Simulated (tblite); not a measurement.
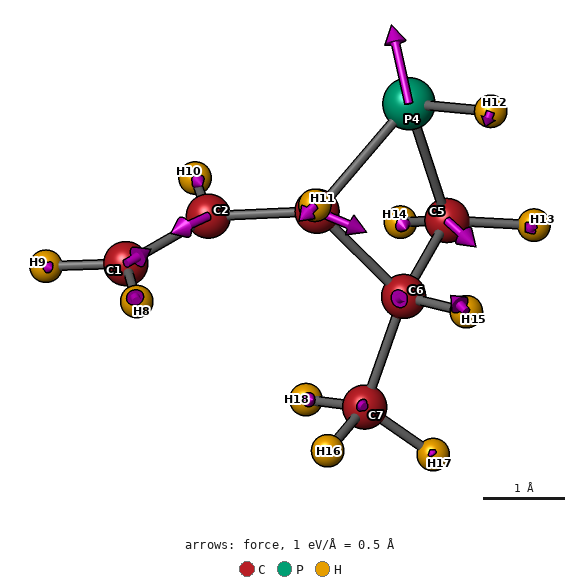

Starting geometry of C6H11P with the computed forces as purple arrows. A ball-and-stick model, seen at a tilt.

Theory: GFN2-xTB geometry optimisation, gas phase (tblite). 

Q: What follows when this structure is relaxed?

A: It isn't relaxed: the largest force vector, on the P atom, is 2.07 eV/Å. The final displacements have little in common with the starting forces (cosine between the two patterns 0.18). After 93 geometry steps the energy has fallen by 29.7 kJ/mol. The atom that moves furthest after the best rigid fit is an H atom (0.69 Å). By element the largest moves are H 0.69 Å, C 0.26 Å, P 0.19 Å. Near-neighbour distances that change, for instance: C–P 1.827 → 1.874 Å, C–P 1.861 → 1.905 Å, C–C 1.591 → 1.550 Å, C–C 1.560 → 1.535 Å. Bond angles that change, for instance: P–C–H 108.0° → 114.8°, C–P–H 98.6° → 93.0°, C–C–P 116.0° → 110.7°. Among other motions, torsion angles change about C–C by about 30°. Cost: 0.9 s on 1 thread of Arm Neoverse N1, on a shared host.
